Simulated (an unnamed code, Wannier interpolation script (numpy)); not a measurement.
# free-standing triangular Ir monolayer, spacing 3.069 A: anomalous Hall and Nernst conductivities from Wannier functions, part 2 of 2

Aim: the intrinsic anomalous Hall and Nernst conductivities of free-standing triangular Ir monolayer, spacing 3.069 A, and how far they are converged.

unnamed code; PBEsol, plane waves, spinors with spin–orbit coupling; Wannier interpolation.

So far. Step 2 (SCF on spinors): The largest moment ends at 0.19 μB, far under the largest typed one. Step 3 (The Wannier set): The run wrote the overlaps, projections and energies for the next step.

**4. Interpolation on dense meshes**

Level of this step: Wannier interpolation of PBEsol plane-wave DFT on spinors with spin-orbit coupling, norm-conserving fully relativistic potentials; rigid bands, intrinsic parts; majority spin along the axis (Wannier interpolation script (numpy)).

The Berry curvature peaks sharply where spin–orbit coupling splits states near the Fermi energy, so the sum is repeated on finer meshes, and a temperature smooths the occupation step.

A script picks the subspace from the projections, lowers the spread by a short descent, and takes spin and orbital operators from the orthonormalised projections. Pairs of states closer than 0.02 eV are damped in the spin and orbital sums (the key broadening serves the optics alone). Meshes are rounded to multiples of the Wannier mesh, and the results are averaged over the point group, which imposes its zeros and equalities. The tops of the windows are set anew from the energies on the Wannier mesh. The key l_leaves_out drops the listed p shells from the orbital operator. The cell holds 14.0 Å along the normal, vacuum included. Logs give S/cm of that cell; tables and results give the sheet's conductance, and components with a current or field along the normal have no meaning. The axis is that of the majority spin, which the programs print as a positive magnetization.

berry.in reads:

```
seed = w
model = projections
fermi_energy = -1.98960
temperature = 200
threads = 2
electrons = 9
moments = -0.000 0.000 0.195
meshes = 60 60 1  130 130 1  195 195 1
reduce_mesh = true
outer_window = -7.22 34.93
frozen_window = -7.22 1.01
subspace_iterations = 15
spread_steps = 150
start = atomic
l_leaves_out = 2  # p shells of the metals
broadening = 0.05
plane = -0.5 -0.5 -0.0  1 0 0  0 1 0
plane_points = 61
node_window = 0.2
node_mesh = 14
tight_binding_limit = true
bands_file = bands.tsv
path = 0 0 0  0.5 3.4e-09 0  0.33333333 0.33333334 0  0 0 0
check_window = 1.5
```

Started as:

```
$ python berry.py berry.in
```

What it wrote:

```text
Wannier interpolation of Berry-phase quantities

 bands 146, functions 18, k-points 25 (5 5 1), neighbours 8
 states in the outer window: 104 to 137; frozen: 10 to 14
 subspace: Omega_I = 15.4200 A^2 after 15 iterations; least singular value of the projections 1.34e-01; spread descent 12 steps; share on the trial orbitals 0.9405
 total spread 26.1163 A^2
   n      centre (A)                     spread (A^2)
   1    0.0000    0.0000    7.0000     1.9133
   2    0.0000    0.0000    7.0000     1.9161
   3    0.0000    0.0000    7.0000     2.2809
   4    0.0000    0.0000    7.0000     2.2975
   5    0.0000    0.0000    7.0000     2.0319
   6    0.0000    0.0000    7.0000     2.0270
[...]
sums are averaged over 24 operations of the point group (12 with time reversal)
 Fermi level of the model for 9 electrons at 200 K: -1.8897 eV (+100 meV from the typed one)

 bands on the path within 1.5 eV of the Fermi level: miss against the run's own, r.m.s. 14.3 meV, largest 68 meV (561 levels)
 model ready after 4 s

 anomalous Hall conductivity at the Fermi level (S/cm)
   mesh            T = 0: yz          zx          xy    |  T: yz          zx          xy       seconds   points summed
   60   60    1          0.0         0.0      -425.1  |         0.0         0.0      -411.7       1.1      3600
  130  130    1          0.0         0.0      -417.7  |         0.0         0.0      -416.4       0.6      1750
  195  195    1          0.0         0.0      -436.4  |         0.0         0.0      -417.0       1.2      3675
 mesh 60 60 1: spin Hall z:xy x:yz y:zx     556.3       7.4      30.4; orbital    1045.3    -235.9     -68.3; Nernst   0.000   0.000  -1.346
 mesh 130 130 1: spin Hall z:xy x:yz y:zx     555.2       7.8      30.4; orbital    1044.4    -235.9     -66.9; Nernst   0.000   0.000  -1.342
 mesh 195 195 1: spin Hall z:xy x:yz y:zx     554.9       7.9      30.4; orbital    1044.6    -235.8     -66.5; Nernst   0.000   0.000  -1.352
 without the off-diagonal position elements, mesh 130 130 1, at T:         0.0         0.0      -419.9
 largest part removed by the averaging on the shifted mesh 60 60 1 (noise of model and mesh): ahc 0, shc 2, ohc 3

 at the Fermi level, T = 200 K: states below 9.000, density of states 0.866 /eV a cell
 anomalous Nernst conductivity yz zx xy (A/(m K)):     0.000     0.000    -1.352
 plasma energies xx yy zz (eV):    3.258    3.258    0.000
 spin moment of the model (muB):    0.000    0.000    0.343
 orbital moment about the atoms (muB):   0.0000   0.0000   0.2995
 spin Hall conductivity ((hbar/e) S/cm); rows current, columns field
   x         0.0        0.0        0.0
             0.0        0.0        7.9
             0.0      -30.4        0.0
   y         0.0        0.0       -7.9
             0.0        0.0        0.0
            30.4        0.0        0.0
   z         0.0      554.9        0.0
          -554.9        0.0        0.0
             0.0        0.0        0.0
 orbital (atom-centred) Hall conductivity ((hbar/e) S/cm); rows current, columns field
   x         0.0        0.0        0.0
             0.0        0.0     -235.8
             0.0       66.5        0.0
   y         0.0        0.0      235.8
             0.0        0.0        0.0
           -66.5        0.0        0.0
   z         0.0     1044.6        0.0
         -1044.6        0.0        0.0
             0.0        0.0        0.0
[...]
curvature map on 61 x 61 points: largest |Omega| x y z (A^2)        0.0        0.0       26.0

 touching points of neighbouring bands within 0.2 eV: 0 found (0 s; the search isn't exhaustive)
    k (fractional)              lower band  E-EF (eV)  Chern number

 done after 8 s
```

It took 8.6 s on 2 threads of Arm Neoverse V1, shared host; peak memory 0.36 GiB; 12 s of CPU time.

Counting electrons on the dense mesh moves the Fermi energy by +100 meV from the typed one; the mesh and smearing of the self-consistent run and the miss of the model all enter. All sums of the script use the moved value.

The model follows the run's bands within 1.5 eV of the Fermi energy to 14 meV r.m.s. and 68 meV at worst, inside the 50 and 400 meV that were set as limits.

Wannier model against the run's bands. Electronic bands along the path, in eV, zero at the Fermi level of the self-consistent run; # counts the bands kept:

```
point     #6     #7     #8     #9   #10   #11   #12   #13
    Γ  -1.42  -0.92  -0.91  -0.05  0.30  0.46  0.57  1.89
    M  -0.61  -0.22   0.39   1.12  1.12  2.45  2.47  4.78
    K  -1.31  -1.01  -0.88  -0.74  0.31  4.31  4.39  7.75
    Γ  -1.42  -0.92  -0.91  -0.05  0.30  0.46  0.57  1.89
```

The same for DFT:

```
point     #6     #7     #8     #9   #10   #11   #12   #13
    Γ  -1.42  -0.92  -0.91  -0.05  0.30  0.46  0.57  1.89
    M  -0.61  -0.22   0.39   1.11  1.11  2.20  2.21  4.47
    K  -1.31  -1.01  -0.88  -0.74  0.31  4.23  4.31  6.40
    Γ  -1.42  -0.92  -0.91  -0.05  0.30  0.46  0.57  1.89
```

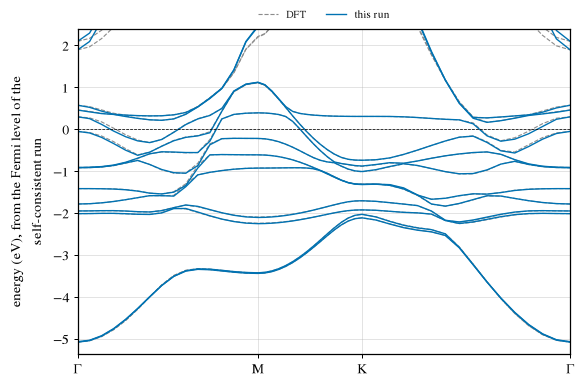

Electronic bands along the path; dashed: DFT.

On the meshes from coarse to fine the Hall conductance at 200 K reads -1.488, -1.505 and -1.507 e²/h. The last step changes it by under 1 %, so at the Fermi energy the sum has settled for this model.

On the meshes from coarse to fine the spin Hall component z:xy at 200 K reads 2.010, 2.006 and 2.005 (hbar/e) e²/h. The last step changes it by under 1 %, so at the Fermi energy the sum has settled for this model.

T = 200 K, mesh [195, 195, 1]. The anomalous Hall conductivity, xy by shift of the Fermi energy, zero at the neutral filling:

```
shift of the Fermi energy (eV)  anomalous Hall conductivity, xy (e²/h)
                          -1.4                                  -0.540
                          -1.2                                   -2.37
                          -1.0                                    0.34
                          -0.8                                  -0.876
                          -0.6                                    2.03
                          -0.4                                  -0.514
                          -0.2                                   -3.03
                           0.0                                   -1.51
                           0.2                                    1.76
                           0.4                                   0.678
                           0.6                                  0.0400
                           0.8                                  -0.027
                           1.0                                  -0.053
                           1.2                                 -0.0380
                           1.4                                 -0.0180
```

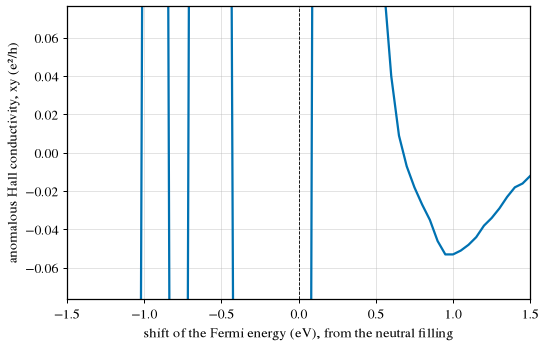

Anomalous Hall conductivity, xy against shift of the Fermi energy.

T = 200 K, mesh [195, 195, 1]. Spin Hall conductivity, z:xy against shift of the Fermi energy, zero at the neutral filling:

```
shift of the Fermi energy (eV)  spin Hall conductivity, z:xy ((hbar/e) e²/h)
                          -1.4                                        0.0360
                          -1.2                                         0.581
                          -1.0                                         0.353
                          -0.8                                          1.68
                          -0.6                                          1.80
                          -0.4                                          1.86
                          -0.2                                          2.03
                           0.0                                          2.01
                           0.2                                          2.50
                           0.4                                          1.37
                           0.6                                          1.47
                           0.8                                          1.92
                           1.0                                          1.92
                           1.2                                          1.38
                           1.4                                         0.958
```

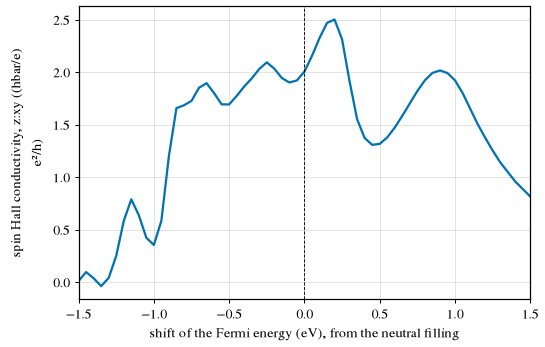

Spin Hall conductivity, z:xy against shift of the Fermi energy.

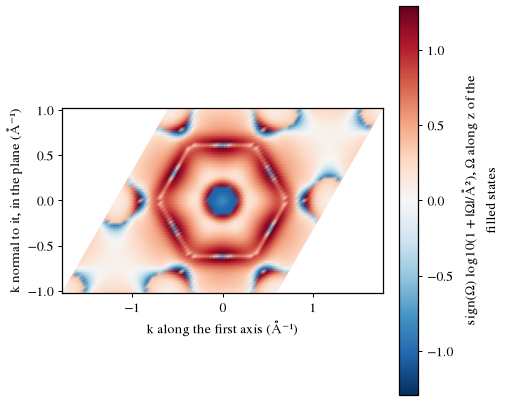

Sign(Ω) log10(1 + |Ω|/Å²), Ω along z of the filled states over k along [1.0, 0.0, 0.0] and k along [0.0, 1.0, 0.0].

**5. Another try**

One choice of the model is changed to see whether the results hang on it: no averaging over the point group.

berry.in reads:

```
seed = w
model = projections
fermi_energy = -1.98960
temperature = 200
threads = 2
electrons = 9
moments = -0.000 0.000 0.195
meshes = 60 60 1
outer_window = -7.22 34.93
frozen_window = -7.22 1.01
subspace_iterations = 15
spread_steps = 150
start = atomic
l_leaves_out = 2  # p shells of the metals
broadening = 0.05
symmetrise = false
reduce_mesh = false
bands_file = bands.tsv
path = 0 0 0  0.5 3.4e-09 0  0.33333333 0.33333334 0  0 0 0
check_window = 1.5
```

Started as:

```
$ python berry.py berry.in
```

What it wrote:

```text
Wannier interpolation of Berry-phase quantities

 bands 146, functions 18, k-points 25 (5 5 1), neighbours 8
 states in the outer window: 104 to 137; frozen: 10 to 14
 subspace: Omega_I = 15.4200 A^2 after 15 iterations; least singular value of the projections 1.34e-01; spread descent 12 steps; share on the trial orbitals 0.9405
 total spread 26.1163 A^2
   n      centre (A)                     spread (A^2)
   1    0.0000    0.0000    7.0000     1.9133
   2    0.0000    0.0000    7.0000     1.9161
   3    0.0000    0.0000    7.0000     2.2809
   4    0.0000    0.0000    7.0000     2.2975
   5    0.0000    0.0000    7.0000     2.0319
   6    0.0000    0.0000    7.0000     2.0270
[...]
sums are averaged over 1 operations of the point group (0 with time reversal)
 Fermi level of the model for 9 electrons at 200 K: -1.8889 eV (+101 meV from the typed one)

 bands on the path within 1.5 eV of the Fermi level: miss against the run's own, r.m.s. 14.3 meV, largest 68 meV (561 levels)
 model ready after 4 s

 anomalous Hall conductivity at the Fermi level (S/cm)
   mesh            T = 0: yz          zx          xy    |  T: yz          zx          xy       seconds   points summed
   60   60    1          0.0         0.0      -424.5  |         0.0         0.0      -410.1       1.1      3600
 mesh 60 60 1: spin Hall z:xy x:yz y:zx     557.7       7.6      30.4; orbital    1045.1    -235.8     -70.4; Nernst   0.000   0.000  -1.352
 largest part removed by the averaging on the shifted mesh 60 60 1 (noise of model and mesh): ahc 0, shc 0, ohc 0

 at the Fermi level, T = 200 K: states below 9.001, density of states 0.869 /eV a cell
 anomalous Nernst conductivity yz zx xy (A/(m K)):     0.000     0.000    -1.352
 plasma energies xx yy zz (eV):    3.126    3.213    0.000
 spin moment of the model (muB):    0.000    0.000    0.342
 orbital moment about the atoms (muB):   0.0000   0.0000   0.2996
 spin Hall conductivity ((hbar/e) S/cm); rows current, columns field
   x         0.0        0.0       -0.5
             0.0        0.0        7.6
            -0.2      -30.3        0.0
   y         0.0        0.0       -7.1
             0.0        0.0        0.5
            30.4        0.2        0.0
   z        -1.5      557.7        0.0
          -555.9        1.5        0.0
             0.0        0.0        0.0
 orbital (atom-centred) Hall conductivity ((hbar/e) S/cm); rows current, columns field
   x         0.0        0.0       -0.2
             0.0        0.0     -235.8
             2.5       67.2        0.0
   y         0.0        0.0      236.1
             0.0        0.0        0.2
           -70.4       -2.6        0.0
   z         0.7     1045.1        0.0
         -1046.5       -0.7        0.0
             0.0        0.0        0.0
 Berry curvature dipole D_ab:   0.0000   0.0000  -0.0117   0.0000   0.0000   0.0165   0.0000   0.0000   0.0000

[...]
done after 6 s
```

It took 6 s on 2 threads; peak memory 0.36 GiB.

Read from the output:

```yaml
gauge_invariant_spread: 15.42 Å²
miss_along_the_path_near_the_fermi_energy_r_m_s: 0.01432 eV
miss_along_the_path_near_the_fermi_energy_largest: 0.06798 eV
total_spread: 26.12 Å²
```

On the same mesh the Hall value goes from -1.49 to -1.48 e²/h, a change of 0.38 %, so on this mesh it hardly hangs on this choice. The Nernst value goes from -1.9 to -1.9 nA/K.

**6. Another try**

One choice of the model is changed to see whether the results hang on it: neither subspace iterations nor spread descent (projections alone).

berry.in reads:

```
seed = w
model = projections
fermi_energy = -1.98960
temperature = 200
threads = 2
electrons = 9
moments = -0.000 0.000 0.195
meshes = 60 60 1  130 130 1
reduce_mesh = true
outer_window = -7.22 34.93
frozen_window = -7.22 1.01
start = atomic
l_leaves_out = 2  # p shells of the metals
broadening = 0.05
spread_steps = 0
subspace_iterations = 0
bands_file = bands.tsv
path = 0 0 0  0.5 3.4e-09 0  0.33333333 0.33333334 0  0 0 0
check_window = 1.5
```

Started as:

```
$ python berry.py berry.in
```

What it wrote:

```text
Wannier interpolation of Berry-phase quantities

 bands 146, functions 18, k-points 25 (5 5 1), neighbours 8
 states in the outer window: 104 to 137; frozen: 10 to 14
 subspace: Omega_I = 24.6099 A^2 [...]; least singular value of the projections 1.35e-01; [...]; share on the trial orbitals 0.9975
 total spread 36.6528 A^2
   n      centre (A)                     spread (A^2)
   1    0.0000    0.0000    7.0000     2.5654
   2    0.0000    0.0000    7.0000     2.5784
   3    0.0000    0.0000    7.0000     3.9253
   4    0.0000    0.0000    7.0000     3.9270
   5    0.0000    0.0000    7.0000     3.5084
   6    0.0000    0.0000    7.0000     3.5052
[...]
sums are averaged over 24 operations of the point group (12 with time reversal)
 Fermi level of the model for 9 electrons at 200 K: -1.8666 eV (+123 meV from the typed one)

 bands on the path within 1.5 eV of the Fermi level: miss against the run's own, r.m.s. 54.7 meV, largest 407 meV (557 levels)
 model ready after 2 s

 anomalous Hall conductivity at the Fermi level (S/cm)
   mesh            T = 0: yz          zx          xy    |  T: yz          zx          xy       seconds   points summed
   60   60    1          0.0         0.0      -369.6  |         0.0         0.0      -343.7       1.1      3600
  130  130    1          0.0         0.0      -368.3  |         0.0         0.0      -340.3       0.6      1750
 mesh 60 60 1: spin Hall z:xy x:yz y:zx     529.3      12.7      44.1; orbital     955.7    -183.2      14.9; Nernst   0.000   0.000  -1.379
 mesh 130 130 1: spin Hall z:xy x:yz y:zx     532.1      12.7      44.0; orbital     955.4    -183.1      14.0; Nernst   0.000   0.000  -1.413
 largest part removed by the averaging on the shifted mesh 60 60 1 (noise of model and mesh): ahc 0, shc 2, ohc 3

 at the Fermi level, T = 200 K: states below 9.000, density of states 1.091 /eV a cell
 anomalous Nernst conductivity yz zx xy (A/(m K)):     0.000     0.000    -1.413
 plasma energies xx yy zz (eV):    3.528    3.528    0.000
 spin moment of the model (muB):    0.000    0.000    0.335
 orbital moment about the atoms (muB):   0.0000   0.0000   0.3073
 spin Hall conductivity ((hbar/e) S/cm); rows current, columns field
   x         0.0        0.0        0.0
             0.0        0.0       12.7
             0.0      -44.0        0.0
   y         0.0        0.0      -12.7
             0.0        0.0        0.0
            44.0        0.0        0.0
   z         0.0      532.1        0.0
          -532.1        0.0        0.0
             0.0        0.0        0.0
 orbital (atom-centred) Hall conductivity ((hbar/e) S/cm); rows current, columns field
   x         0.0        0.0        0.0
             0.0        0.0     -183.1
             0.0      -14.0        0.0
   y         0.0        0.0      183.1
             0.0        0.0        0.0
            14.0        0.0        0.0
   z         0.0      955.4        0.0
          -955.4        0.0        0.0
             0.0        0.0        0.0
[...]
done after 3 s
```

Run time: 3.9 s. Hardware: 2 threads; peak memory 0.36 GiB.

This step gave:

```
gauge-invariant spread                             : 24.61 Å²
miss along the path near the Fermi energy, r.m.s.  : 0.05473 eV
miss along the path near the Fermi energy, largest : 0.4073 eV
total spread                                       : 36.65 Å²
```

The miss along the path goes from 14 to 55 meV r.m.s. That is beyond the limits, so its sums don't count.

**7. Size in conductance quanta**

The log gives -417.0 S/cm for a cell 14.00 Å high. A sheet's conductance is that value times the height: -417.0 S/cm × 14.00×10⁻⁸ cm = -5.839×10⁻⁵ S. One quantum is e²/h = 3.874×10⁻⁵ S, so the sheet carries -1.507 e²/h, whatever the vacuum.

**8. Outcome**

```
state                                                     : ferromagnetic
anomalous Hall conductivity at 200 K, σ_xy                : -1.507 e²/h
anomalous Nernst conductivity at 200 K                    : -1.9 nA/K, in doubt
spin Hall conductivity z:xy (spin:current,field) at 200 K : 2.005 (hbar/e) e²/h
Wannier functions                                         : 18, miss along the path 14 meV r.m.s. near the Fermi energy
```

At 200 K the intrinsic Hall conductivity of the sheet is -1.51 e²/h. The spin Hall conductivity z:xy is 2.00 (hbar/e) e²/h. Within ±1.0 eV this spin Hall component is largest in size, about 2.5, with the Fermi energy shifted by 0.20 eV; away from zero shift the mesh wasn't checked. In doubt: the Nernst value (not checked against a second model). A shift of the Fermi energy by ±0.1 eV moves the largest component between -2.25 and 0.361 e²/h, so doping, disorder or another functional can change it much. Leaving out the off-diagonal position elements (the tight-binding limit) moves the Hall vector by 0.85 %. The curvature on the map reaches about 26 Å². In the results only the spin Hall component with the spin along the moments is given; where spin–orbit splittings are small, it also hangs on the damping of close pairs (0.02 eV here). Only the intrinsic part is computed; wherever there are carriers, scattering adds side-jump and skew parts of either sign. The moments ended far under the typed ones, so the state and its Hall response may hang strongly on the settings. The atoms were not relaxed.

[Logs and program files are shortened in this print: banners, set-up blocks, solver, clock and traceback lines can be left out without a mark of their own.]

[Logs are printed without paths, hosts, clocks, repeated set-up lines and the standing remarks that a program may print on its own settings, such as how far it seeks lower states.]

[Hosts, paths, dates, database ids (printed as entryN), source tags and the programs' standing remarks are cut or masked in the printed files.]

[Where a cell is said to come from a database of computed structures, the database is the Materials Project.]

[Lattice constants of own cells that a recipe calls measured were typed without a cited source.]

[This study's Quantum ESPRESSO runs used version 7.5.]
